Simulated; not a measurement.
**Molecular dynamics, with input and output: SnH₂IF (part 1 of 5)**

The run: molecular dynamics of SnH₂IF. Method and program: RKS PBE0-D4/def2-SVP.

It belongs to a series of runs on one base structure; here: dynamics from the start.

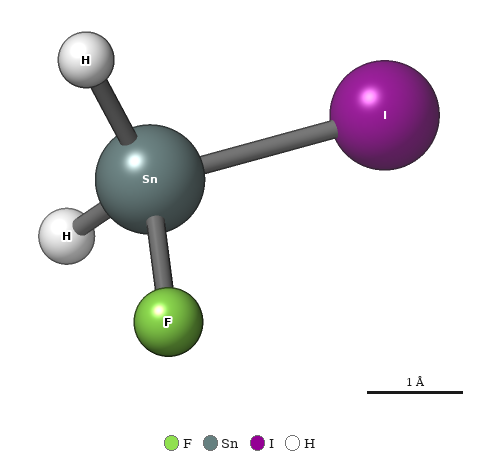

*The structure as given in the input (ball-and-stick view, seen at a tilt). Sticks mark near contacts.*

The input:
```yaml
crystal:
  periodic: [false, false, false]
  atoms:
    - { symbol: F, position_ang: [-0.986144, 0.040886, 1.607018] }
    - { symbol: Sn, position_ang: [-0.110309, 0.140214, -0.118317] }
    - { symbol: I, position_ang: [1.918295, -1.602208, -0.044608] }
    - { symbol: H, position_ang: [-1.2718, -0.380221, -1.252148] }
    - { symbol: H, position_ang: [0.499959, 1.727729, -0.233244] }
basis:
  gaussian: { orbitals: def2-SVP }
hamiltonian:
  xc: pbe0
  dispersion: d4
md:
  timestep: 0.25
  n_steps: 150
  ensemble: nvt_nose_hoover
  temperature: 1000.0
  initial_velocities: maxwell_boltzmann
  seed: 357885
  nose_hoover: { tau: 20.0, chain_length: 3 }
scf:
  lower_state_search: "off"
```

Hardware: 1 thread of Intel Xeon (Granite Rapids), 32 GiB of memory available, shared host.

Launch command:
```bash
dft run input.yaml --threads 1 --pin off --max-ram 2048MiB --backend cpu --events-out ev --progress --plain --runs-dir out
```

The program's output:
```
Engine: dft, x86_64-unknown-linux-gnu
Functional definition: PBE0
  parameter a = 0.25
  parameter kappa = 0.804
  parameter beta = 0.06672455060314922
  exchange = (1 - a)*pbe_x(kappa = kappa, mu = beta*pi^2/3) + a*exact_x
  correlation = pbe_c(beta = beta)
these checks for a lower state are left out or cut short: stability, starts, cluster_reference, orbital_swaps, neighbouring_geometries, increment
994 factors; integrals over basis functions are off by at most 3.1e-4 eV
mean field evaluation 1: about -16676.5588 eV, gradient 3.5e1 eV
mean field evaluation 2: about -16669.2160 eV, gradient 7.6e1 eV
mean field evaluation 4: about -16678.7144 eV, gradient 2.3e0 eV
mean field evaluation 8: about -16678.7605 eV, gradient 5.8e-2 eV
mean field evaluation 16: about -16678.7605 eV, gradient 4.5e-6 eV
mean field -16678.76051740 eV, -612.9331437447 hartree, gradient 4.5e-6 eV, S^2 0.000000; 0 other end points of the search recorded, 0 dependent functions left out
the calculation of the forces begins
reference -16678.76054440 eV, -612.9331447367 hartree; 29, 29 occupied and 47, 47 virtual orbitals, 994 factors
md step     0: t =     0.00 fs  T =  1000.0 K  F+E_penalty+E_count = -16678.85509805 eV  E_kin = 0.387780 eV  conserved = -16678.46731805 eV  (14 SCF iters)
these checks for a lower state are left out or cut short: stability, starts, cluster_reference, orbital_swaps, neighbouring_geometries, increment
994 factors; integrals over basis functions are off by at most 3.2e-4 eV
mean field -16678.75881612 eV, -612.9330812235 hartree, gradient 5.0e-6 eV, S^2 0.000000; 0 other end points of the search recorded, 0 dependent functions left out
the calculation of the forces begins
reference -16678.75884312 eV, -612.9330822158 hartree; 29, 29 occupied and 47, 47 virtual orbitals, 994 factors
md step     1: t =     0.25 fs  T =   995.4 K  F+E_penalty+E_count = -16678.85329358 eV  E_kin = 0.385991 eV  conserved = -16678.46730267 eV  (21 SCF iters)
[... from here on the SCF iterations and repeated set-up lines of each step are left out, up to the last step ...]
md step     2: t =     0.50 fs  T =   982.1 K  F+E_penalty+E_count = -16678.84810577 eV  E_kin = 0.380825 eV  conserved = -16678.46728146 eV  (21 SCF iters)
md step     3: t =     0.75 fs  T =   960.8 K  F+E_penalty+E_count = -16678.83982619 eV  E_kin = 0.372574 eV  conserved = -16678.46725601 eV  (21 SCF iters)
md step     4: t =     1.00 fs  T =   932.5 K  F+E_penalty+E_count = -16678.82881915 eV  E_kin = 0.361603 eV  conserved = -16678.46722750 eV  (21 SCF iters)
md step     5: t =     1.25 fs  T =   898.3 K  F+E_penalty+E_count = -16678.81550230 eV  E_kin = 0.348331 eV  conserved = -16678.46719711 eV  (21 SCF iters)
md step     6: t =     1.50 fs  T =   859.3 K  F+E_penalty+E_count = -16678.80032777 eV  E_kin = 0.333213 eV  conserved = -16678.46716588 eV  (21 SCF iters)
md step     7: t =     1.75 fs  T =   816.8 K  F+E_penalty+E_count = -16678.78376549 eV  E_kin = 0.316720 eV  conserved = -16678.46713474 eV  (21 SCF iters)
md step     8: t =     2.00 fs  T =   771.9 K  F+E_penalty+E_count = -16678.76628825 eV  E_kin = 0.299327 eV  conserved = -16678.46710409 eV  (14 SCF iters)
md step     9: t =     2.25 fs  T =   725.9 K  F+E_penalty+E_count = -16678.74836094 eV  E_kin = 0.281500 eV  conserved = -16678.46707546 eV  (13 SCF iters)
md step    10: t =     2.50 fs  T =   680.0 K  F+E_penalty+E_count = -16678.73042790 eV  E_kin = 0.263685 eV  conserved = -16678.46704875 eV  (13 SCF iters)
md step    11: t =     2.75 fs  T =   635.2 K  F+E_penalty+E_count = -16678.71290712 eV  E_kin = 0.246299 eV  conserved = -16678.46702437 eV  (14 SCF iters)
md step    12: t =     3.00 fs  T =   592.4 K  F+E_penalty+E_count = -16678.69618319 eV  E_kin = 0.229727 eV  conserved = -16678.46700219 eV  (14 SCF iters)
md step    13: t =     3.25 fs  T =   552.7 K  F+E_penalty+E_count = -16678.68060389 eV  E_kin = 0.214317 eV  conserved = -16678.46698261 eV  (14 SCF iters)
md step    14: t =     3.50 fs  T =   516.7 K  F+E_penalty+E_count = -16678.66647669 eV  E_kin = 0.200376 eV  conserved = -16678.46696617 eV  (14 SCF iters)
md step    15: t =     3.75 fs  T =   485.2 K  F+E_penalty+E_count = -16678.65406546 eV  E_kin = 0.188167 eV  conserved = -16678.46695227 eV  (14 SCF iters)
md step    16: t =     4.00 fs  T =   458.8 K  F+E_penalty+E_count = -16678.64359124 eV  E_kin = 0.177911 eV  conserved = -16678.46694122 eV  (14 SCF iters)
md step    17: t =     4.25 fs  T =   437.8 K  F+E_penalty+E_count = -16678.63523022 eV  E_kin = 0.169785 eV  conserved = -16678.46693303 eV  (14 SCF iters)
md step    18: t =     4.50 fs  T =   422.7 K  F+E_penalty+E_count = -16678.62911359 eV  E_kin = 0.163922 eV  conserved = -16678.46692771 eV  (14 SCF iters)
md step    19: t =     4.75 fs  T =   413.7 K  F+E_penalty+E_count = -16678.62532739 eV  E_kin = 0.160409 eV  conserved = -16678.46692522 eV  (14 SCF iters)
md step    20: t =     5.00 fs  T =   410.8 K  F+E_penalty+E_count = -16678.62391236 eV  E_kin = 0.159290 eV  conserved = -16678.46692562 eV  (14 SCF iters)
md step    21: t =     5.25 fs  T =   414.1 K  F+E_penalty+E_count = -16678.62486375 eV  E_kin = 0.160566 eV  conserved = -16678.46692888 eV  (14 SCF iters)
md step    22: t =     5.50 fs  T =   423.4 K  F+E_penalty+E_count = -16678.62813129 eV  E_kin = 0.164191 eV  conserved = -16678.46693502 eV  (14 SCF iters)
md step    23: t =     5.75 fs  T =   438.6 K  F+E_penalty+E_count = -16678.63361902 eV  E_kin = 0.170075 eV  conserved = -16678.46694406 eV  (14 SCF iters)
md step    24: t =     6.00 fs  T =   459.2 K  F+E_penalty+E_count = -16678.64118517 eV  E_kin = 0.178084 eV  conserved = -16678.46695598 eV  (14 SCF iters)
md step    25: t =     6.25 fs  T =   484.9 K  F+E_penalty+E_count = -16678.65064197 eV  E_kin = 0.188037 eV  conserved = -16678.46697046 eV  (14 SCF iters)
md step    26: t =     6.50 fs  T =   515.0 K  F+E_penalty+E_count = -16678.66175712 eV  E_kin = 0.199709 eV  conserved = -16678.46698810 eV  (14 SCF iters)
md step    27: t =     6.75 fs  T =   548.8 K  F+E_penalty+E_count = -16678.67425264 eV  E_kin = 0.212829 eV  conserved = -16678.46700853 eV  (14 SCF iters)
md step    28: t =     7.00 fs  T =   585.6 K  F+E_penalty+E_count = -16678.68780713 eV  E_kin = 0.227083 eV  conserved = -16678.46703141 eV  (14 SCF iters)
md step    29: t =     7.25 fs  T =   624.4 K  F+E_penalty+E_count = -16678.70205832 eV  E_kin = 0.242112 eV  conserved = -16678.46705672 eV  (14 SCF iters)
md step    30: t =     7.50 fs  T =   664.1 K  F+E_penalty+E_count = -16678.71660620 eV  E_kin = 0.257521 eV  conserved = -16678.46708446 eV  (14 SCF iters)
md step    31: t =     7.75 fs  T =   703.7 K  F+E_penalty+E_count = -16678.73101699 eV  E_kin = 0.272878 eV  conserved = -16678.46711376 eV  (21 SCF iters)
md step    32: t =     8.00 fs  T =   742.0 K  F+E_penalty+E_count = -16678.74483155 eV  E_kin = 0.287725 eV  conserved = -16678.46714458 eV  (21 SCF iters)
md step    33: t =     8.25 fs  T =   777.7 K  F+E_penalty+E_count = -16678.75757252 eV  E_kin = 0.301581 eV  conserved = -16678.46717595 eV  (21 SCF iters)
md step    34: t =     8.50 fs  T =   809.6 K  F+E_penalty+E_count = -16678.76875655 eV  E_kin = 0.313958 eV  conserved = -16678.46720719 eV  (21 SCF iters)
md step    35: t =     8.75 fs  T =   836.5 K  F+E_penalty+E_count = -16678.77790709 eV  E_kin = 0.324375 eV  conserved = -16678.46723701 eV  (21 SCF iters)
md step    36: t =     9.00 fs  T =   857.1 K  F+E_penalty+E_count = -16678.78457144 eV  E_kin = 0.332370 eV  conserved = -16678.46726437 eV  (21 SCF iters)
md step    37: t =     9.25 fs  T =   870.4 K  F+E_penalty+E_count = -16678.78833870 eV  E_kin = 0.337521 eV  conserved = -16678.46728797 eV  (21 SCF iters)
md step    38: t =     9.50 fs  T =   875.4 K  F+E_penalty+E_count = -16678.78886051 eV  E_kin = 0.339469 eV  conserved = -16678.46730639 eV  (21 SCF iters)
md step    39: t =     9.75 fs  T =   871.5 K  F+E_penalty+E_count = -16678.78587299 eV  E_kin = 0.337937 eV  conserved = -16678.46731821 eV  (21 SCF iters)
md step    40: t =    10.00 fs  T =   858.1 K  F+E_penalty+E_count = -16678.77921895 eV  E_kin = 0.332754 eV  conserved = -16678.46732204 eV  (21 SCF iters)
md step    41: t =    10.25 fs  T =   835.2 K  F+E_penalty+E_count = -16678.76886925 eV  E_kin = 0.323877 eV  conserved = -16678.46731672 eV  (21 SCF iters)
md step    42: t =    10.50 fs  T =   803.1 K  F+E_penalty+E_count = -16678.75494101 eV  E_kin = 0.311409 eV  conserved = -16678.46730126 eV  (21 SCF iters)
md step    43: t =    10.75 fs  T =   762.3 K  F+E_penalty+E_count = -16678.73771168 eV  E_kin = 0.295615 eV  conserved = -16678.46727515 eV  (21 SCF iters)
md step    44: t =    11.00 fs  T =   714.1 K  F+E_penalty+E_count = -16678.71762571 eV  E_kin = 0.276925 eV  conserved = -16678.46723841 eV  (21 SCF iters)
md step    45: t =    11.25 fs  T =   660.0 K  F+E_penalty+E_count = -16678.69529246 eV  E_kin = 0.255935 eV  conserved = -16678.46719170 eV  (21 SCF iters)
md step    46: t =    11.50 fs  T =   601.9 K  F+E_penalty+E_count = -16678.67147428 eV  E_kin = 0.233397 eV  conserved = -16678.46713730 eV  (21 SCF iters)
md step    47: t =    11.75 fs  T =   542.0 K  F+E_penalty+E_count = -16678.64705868 eV  E_kin = 0.210188 eV  conserved = -16678.46707645 eV  (21 SCF iters)
md step    48: t =    12.00 fs  T =   483.0 K  F+E_penalty+E_count = -16678.62302495 eV  E_kin = 0.187281 eV  conserved = -16678.46701284 eV  (21 SCF iters)
md step    49: t =    12.25 fs  T =   427.3 K  F+E_penalty+E_count = -16678.60039368 eV  E_kin = 0.165692 eV  conserved = -16678.46695006 eV  (21 SCF iters)
md step    50: t =    12.50 fs  T =   377.6 K  F+E_penalty+E_count = -16678.58017076 eV  E_kin = 0.146428 eV  conserved = -16678.46689206 eV  (14 SCF iters)
md step    51: t =    12.75 fs  T =   336.3 K  F+E_penalty+E_count = -16678.56328592 eV  E_kin = 0.130424 eV  conserved = -16678.46684278 eV  (14 SCF iters)
md step    52: t =    13.00 fs  T =   305.5 K  F+E_penalty+E_count = -16678.55053163 eV  E_kin = 0.118486 eV  conserved = -16678.46680577 eV  (14 SCF iters)
md step    53: t =    13.25 fs  T =   286.8 K  F+E_penalty+E_count = -16678.54250782 eV  E_kin = 0.111234 eV  conserved = -16678.46678381 eV  (13 SCF iters)
md step    54: t =    13.50 fs  T =   281.2 K  F+E_penalty+E_count = -16678.53957798 eV  E_kin = 0.109059 eV  conserved = -16678.46677864 eV  (13 SCF iters)
md step    55: t =    13.75 fs  T =   289.1 K  F+E_penalty+E_count = -16678.54184130 eV  E_kin = 0.112095 eV  conserved = -16678.46679069 eV  (13 SCF iters)
md step    56: t =    14.00 fs  T =   310.0 K  F+E_penalty+E_count = -16678.54912388 eV  E_kin = 0.120205 eV  conserved = -16678.46681911 eV  (14 SCF iters)
md step    57: t =    14.25 fs  T =   343.0 K  F+E_penalty+E_count = -16678.56099015 eV  E_kin = 0.132997 eV  conserved = -16678.46686177 eV  (14 SCF iters)
md step    58: t =    14.50 fs  T =   386.4 K  F+E_penalty+E_count = -16678.57677332 eV  E_kin = 0.149846 eV  conserved = -16678.46691553 eV  (14 SCF iters)
md step    59: t =    14.75 fs  T =   438.2 K  F+E_penalty+E_count = -16678.59562150 eV  E_kin = 0.169941 eV  conserved = -16678.46697658 eV  (14 SCF iters)
md step    60: t =    15.00 fs  T =   496.0 K  F+E_penalty+E_count = -16678.61655497 eV  E_kin = 0.192336 eV  conserved = -16678.46704078 eV  (21 SCF iters)
md step    61: t =    15.25 fs  T =   557.0 K  F+E_penalty+E_count = -16678.63852874 eV  E_kin = 0.216013 eV  conserved = -16678.46710408 eV  (21 SCF iters)
md step    62: t =    15.50 fs  T =   618.8 K  F+E_penalty+E_count = -16678.66049472 eV  E_kin = 0.239941 eV  conserved = -16678.46716260 eV  (21 SCF iters)
md step    63: t =    15.75 fs  T =   678.6 K  F+E_penalty+E_count = -16678.68145947 eV  E_kin = 0.263135 eV  conserved = -16678.46721357 eV  (21 SCF iters)
md step    64: t =    16.00 fs  T =   734.2 K  F+E_penalty+E_count = -16678.70053177 eV  E_kin = 0.284697 eV  conserved = -16678.46725506 eV  (21 SCF iters)
md step    65: t =    16.25 fs  T =   783.6 K  F+E_penalty+E_count = -16678.71695835 eV  E_kin = 0.303861 eV  conserved = -16678.46728539 eV  (21 SCF iters)
md step    66: t =    16.50 fs  T =   825.2 K  F+E_penalty+E_count = -16678.73014889 eV  E_kin = 0.320014 eV  conserved = -16678.46730411 eV  (21 SCF iters)
md step    67: t =    16.75 fs  T =   858.0 K  F+E_penalty+E_count = -16678.73968704 eV  E_kin = 0.332709 eV  conserved = -16678.46731143 eV  (21 SCF iters)
md step    68: t =    17.00 fs  T =   881.1 K  F+E_penalty+E_count = -16678.74533112 eV  E_kin = 0.341670 eV  conserved = -16678.46730820 eV  (21 SCF iters)
md step    69: t =    17.25 fs  T =   894.3 K  F+E_penalty+E_count = -16678.74700538 eV  E_kin = 0.346783 eV  conserved = -16678.46729549 eV  (21 SCF iters)
md step    70: t =    17.50 fs  T =   897.6 K  F+E_penalty+E_count = -16678.74478507 eV  E_kin = 0.348083 eV  conserved = -16678.46727476 eV  (21 SCF iters)
md step    71: t =    17.75 fs  T =   891.6 K  F+E_penalty+E_count = -16678.73887653 eV  E_kin = 0.345738 eV  conserved = -16678.46724774 eV  (21 SCF iters)
md step    72: t =    18.00 fs  T =   876.9 K  F+E_penalty+E_count = -16678.72959401 eV  E_kin = 0.340025 eV  conserved = -16678.46721567 eV  (21 SCF iters)
md step    73: t =    18.25 fs  T =   854.4 K  F+E_penalty+E_count = -16678.71733751 eV  E_kin = 0.331311 eV  conserved = -16678.46718034 eV  (21 SCF iters)
md step    74: t =    18.50 fs  T =   825.3 K  F+E_penalty+E_count = -16678.70256911 eV  E_kin = 0.320028 eV  conserved = -16678.46714320 eV  (21 SCF iters)
md step    75: t =    18.75 fs  T =   790.8 K  F+E_penalty+E_count = -16678.68579185 eV  E_kin = 0.306652 eV  conserved = -16678.46710548 eV  (21 SCF iters)
md step    76: t =    19.00 fs  T =   752.2 K  F+E_penalty+E_count = -16678.66753061 eV  E_kin = 0.291688 eV  conserved = -16678.46706814 eV  (21 SCF iters)
md step    77: t =    19.25 fs  T =   710.8 K  F+E_penalty+E_count = -16678.64831606 eV  E_kin = 0.275649 eV  conserved = -16678.46703229 eV  (21 SCF iters)
md step    78: t =    19.50 fs  T =   668.0 K  F+E_penalty+E_count = -16678.62866990 eV  E_kin = 0.259046 eV  conserved = -16678.46699831 eV  (21 SCF iters)
md step    79: t =    19.75 fs  T =   625.0 K  F+E_penalty+E_count = -16678.60909471 eV  E_kin = 0.242374 eV  conserved = -16678.46696687 eV  (13 SCF iters)
md step    80: t =    20.00 fs  T =   583.1 K  F+E_penalty+E_count = -16678.59006417 eV  E_kin = 0.226107 eV  conserved = -16678.46693789 eV  (13 SCF iters)
md step    81: t =    20.25 fs  T =   543.3 K  F+E_penalty+E_count = -16678.57201811 eV  E_kin = 0.210686 eV  conserved = -16678.46691220 eV  (13 SCF iters)
md step    82: t =    20.50 fs  T =   506.8 K  F+E_penalty+E_count = -16678.55535573 eV  E_kin = 0.196519 eV  conserved = -16678.46688952 eV  (14 SCF iters)
md step    83: t =    20.75 fs  T =   474.4 K  F+E_penalty+E_count = -16678.54043393 eV  E_kin = 0.183976 eV  conserved = -16678.46686994 eV  (14 SCF iters)
md step    84: t =    21.00 fs  T =   447.1 K  F+E_penalty+E_count = -16678.52756485 eV  E_kin = 0.173387 eV  conserved = -16678.46685360 eV  (14 SCF iters)
md step    85: t =    21.25 fs  T =   425.6 K  F+E_penalty+E_count = -16678.51701436 eV  E_kin = 0.165040 eV  conserved = -16678.46684049 eV  (14 SCF iters)
md step    86: t =    21.50 fs  T =   410.5 K  F+E_penalty+E_count = -16678.50900142 eV  E_kin = 0.159182 eV  conserved = -16678.46683059 eV  (14 SCF iters)
md step    87: t =    21.75 fs  T =   402.3 K  F+E_penalty+E_count = -16678.50369748 eV  E_kin = 0.156015 eV  conserved = -16678.46682388 eV  (14 SCF iters)
md step    88: t =    22.00 fs  T =   401.5 K  F+E_penalty+E_count = -16678.50122596 eV  E_kin = 0.155698 eV  conserved = -16678.46682036 eV  (14 SCF iters)
md step    89: t =    22.25 fs  T =   408.3 K  F+E_penalty+E_count = -16678.50166160 eV  E_kin = 0.158348 eV  conserved = -16678.46681999 eV  (14 SCF iters)
md step    90: t =    22.50 fs  T =   423.0 K  F+E_penalty+E_count = -16678.50502980 eV  E_kin = 0.164032 eV  conserved = -16678.46682282 eV  (15 SCF iters)
md step    91: t =    22.75 fs  T =   445.5 K  F+E_penalty+E_count = -16678.51130561 eV  E_kin = 0.172771 eV  conserved = -16678.46682885 eV  (15 SCF iters)
md step    92: t =    23.00 fs  T =   475.9 K  F+E_penalty+E_count = -16678.52041261 eV  E_kin = 0.184537 eV  conserved = -16678.46683819 eV  (14 SCF iters)
md step    93: t =    23.25 fs  T =   513.8 K  F+E_penalty+E_count = -16678.53222148 eV  E_kin = 0.199249 eV  conserved = -16678.46685089 eV  (14 SCF iters)
md step    94: t =    23.50 fs  T =   559.0 K  F+E_penalty+E_count = -16678.54654831 eV  E_kin = 0.216771 eV  conserved = -16678.46686687 eV  (14 SCF iters)
md step    95: t =    23.75 fs  T =   610.9 K  F+E_penalty+E_count = -16678.56315334 eV  E_kin = 0.236911 eV  conserved = -16678.46688631 eV  (14 SCF iters)
md step    96: t =    24.00 fs  T =   669.0 K  F+E_penalty+E_count = -16678.58173912 eV  E_kin = 0.259413 eV  conserved = -16678.46690925 eV  (14 SCF iters)
md step    97: t =    24.25 fs  T =   732.3 K  F+E_penalty+E_count = -16678.60194880 eV  E_kin = 0.283960 eV  conserved = -16678.46693538 eV  (14 SCF iters)
md step    98: t =    24.50 fs  T =   799.9 K  F+E_penalty+E_count = -16678.62336697 eV  E_kin = 0.310166 eV  conserved = -16678.46696535 eV  (14 SCF iters)
md step    99: t =    24.75 fs  T =   870.5 K  F+E_penalty+E_count = -16678.64551749 eV  E_kin = 0.337580 eV  conserved = -16678.46699827 eV  (14 SCF iters)
md step   100: t =    25.00 fs  T =   943.0 K  F+E_penalty+E_count = -16678.66786807 eV  E_kin = 0.365681 eV  conserved = -16678.46703426 eV  (21 SCF iters)
md step   101: t =    25.25 fs  T =  1015.7 K  F+E_penalty+E_count = -16678.68983321 eV  E_kin = 0.393886 eV  conserved = -16678.46707316 eV  (21 SCF iters)
md step   102: t =    25.50 fs  T =  1087.1 K  F+E_penalty+E_count = -16678.71078060 eV  E_kin = 0.421552 eV  conserved = -16678.46711392 eV  (21 SCF iters)
```

Time and hardware: the PBE0-D4/def2-SVP dynamics run behind this (5 atoms in its input) took 5.3 min of wall time on one thread of Intel Xeon 6975P-C (Granite Rapids). The machine was shared, and the program was a development build.
